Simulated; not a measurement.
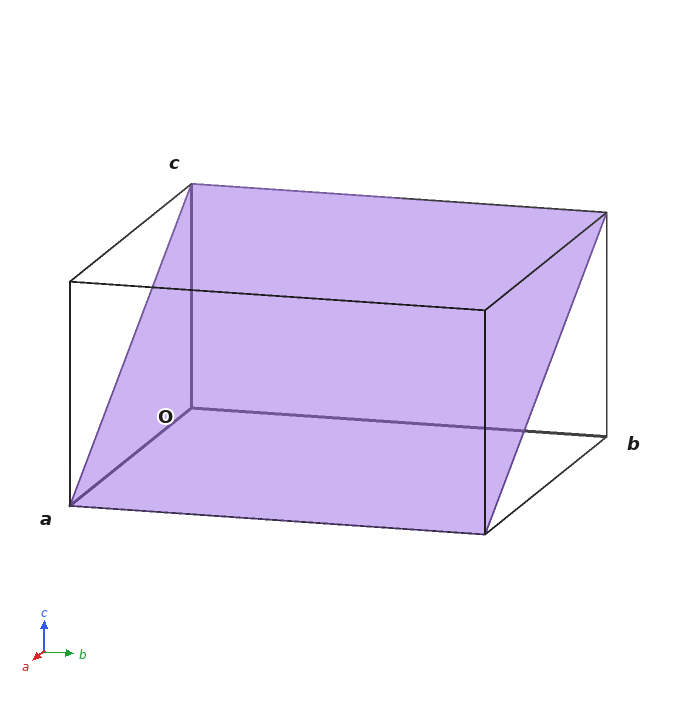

Crystal: Tl, the geometry relaxed with DFT PBE, scalar-relativistic, plane waves, PAW; the starting structure was generated, so it need not be a known form of this composition. Every member of one family of equally spaced planes, hx + ky + lz = a whole number, that cuts the unit cell is shaded (one member passes through the origin O, touching the cell only at an edge or corner). The drawing is computed from the coordinates (standard cell, symmetry found to 0.002 Å).

a = 6.299 Å, b = 6.299 Å, c = 3.359 Å, α = 90.00°, β = 90.00°, γ = 90.00°.

> What are the Miller indices?

(1 0 1); the opposite sign names the same planes. The member next to the origin meets the axes a at 1, b never, c at 1.

> What is the spacing?

d = 2.964 Å.

> The space group is I4₁/amd, No. 141, origin choice 1. How many reflections hkl are equivalent to this one (itself included), and does it occur?

8 reflections are equivalent in the Laue class 4/mmm. The space group allows the reflection.

The PBE cell relaxation behind this (2 atoms in its input) took 46 s of wall time on one thread (processor not recorded). The program was a development build.
